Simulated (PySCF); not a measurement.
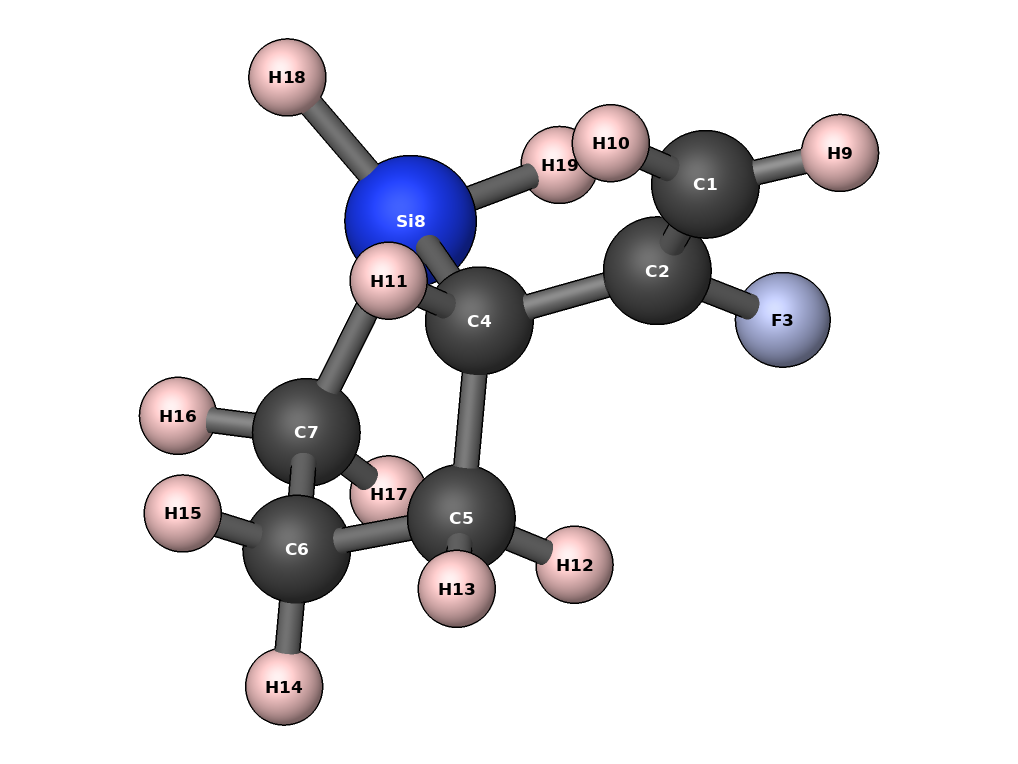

Every bond is drawn as one stick. Computed geometry: GFN2-xTB optimisation. No frequency run is at hand to confirm it as a minimum. Level of theory: PBE0/pcSseg-1 (PySCF 2.14.0).

### Which bond between heavy atoms has the highest Mayer bond order?

C1–C2, 1.93, at a length of 1.321 Å.

List the Mayer bond orders of C1–C2, C2–F3, C2–C4, C4–C5, C4–Si8, C5–C6, C6–C7, C7–Si8 (bonds between heavy atoms, one of each equivalent set).

```
  bond  Mayer order  length (Å)
 C1–C2         1.93       1.321
 C2–F3         0.92       1.362
 C2–C4         0.98       1.479
 C4–C5         0.98       1.537
C4–Si8         0.83       1.927
 C5–C6         1.04       1.524
 C6–C7         1.03       1.531
C7–Si8         0.92       1.905
```

The geometry is semi-empirical. Around Si such bond lengths and angles can be off by a tenth of an ångström or more and by several degrees, and values that hang on the shape move with them.

Run time: the PBE0/pcSseg-1 NMR shielding run behind this (19 atoms in its input) took 77 s of wall time on one thread of Arm Neoverse N1, with a peak memory of 0.88 GiB. The host was shared, so the time is rough.
